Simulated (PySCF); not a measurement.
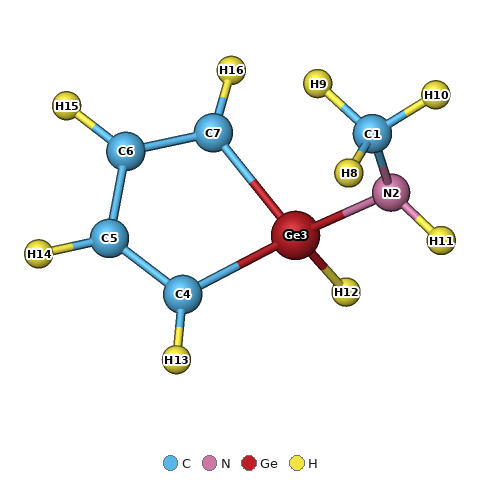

Structure of C₅H₉GeN, SMILES C[NH][GeH]1[CH]=CC=[CH]1, singlet.

GIAO shifts, PBE0/pcSseg-1 in PySCF 2.14.0, at a GFN2-xTB geometry (no frequency check), against TMS for ¹H, TMS for ¹³C and NH₃ for ¹⁵N computed at the same level (¹⁵N: a single molecule, while the usual scales start at liquid NH₃ or nitromethane; multiply bonded nitrogen can come out tens of ppm too deshielded). Gas phase, fully decoupled, line heights follow the number of nuclei, widths are arbitrary (no quadrupolar broadening); values of one conformer, averaged over nuclei that symmetry, rotation about single bonds, ring flips or inversion at nitrogen exchange, these motions taken as fast; other conformers aren't averaged in. Protons on N, O or S are those of the isolated molecule, without hydrogen bonds to neighbours or exchange.

Q: Predict the ¹H spectrum.

A: 5 signals.


```csv
δ (ppm),nuclei,atoms
7.18,2,"H14, H15"
6.20,2,"H13, H16"
5.22,1,H12
2.77,3,"H8, H9, H10"
0.07,1,H11
```

Q: Predict the ¹³C spectrum.

A: 3 signals.


```csv
δ (ppm),nuclei,atoms
152.7,2,"C5, C6"
135.0,2,"C4, C7"
34.9,1,C1
```

Q: Predict the ¹⁵N spectrum.

A: 1 signal.


| δ (ppm) | nuclei | atoms |
| --- | --- | --- |
| 22.7 | 1 | N2 |

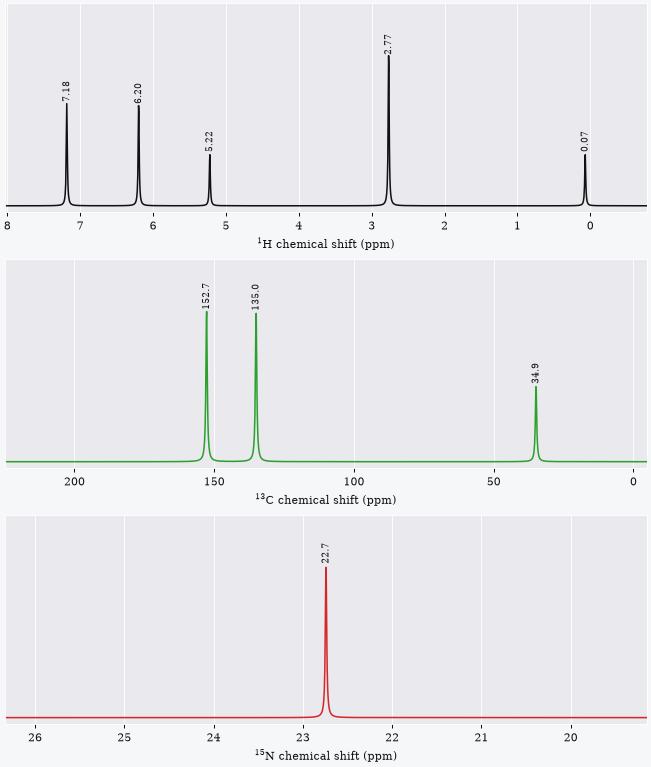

Caveats: the tight-binding geometry is rougher than a DFT one and adds to the error; relativity, spin-orbit coupling included, is left out, which matters for Ge nuclei and their neighbours.

Cost: the PBE0/pcSseg-1 NMR shielding run behind this (16 atoms in its input) took 28 s of wall time on one thread of Intel Xeon Platinum 8488C, with a peak memory of 0.83 GiB. The host was shared with other jobs, which can slow a run.
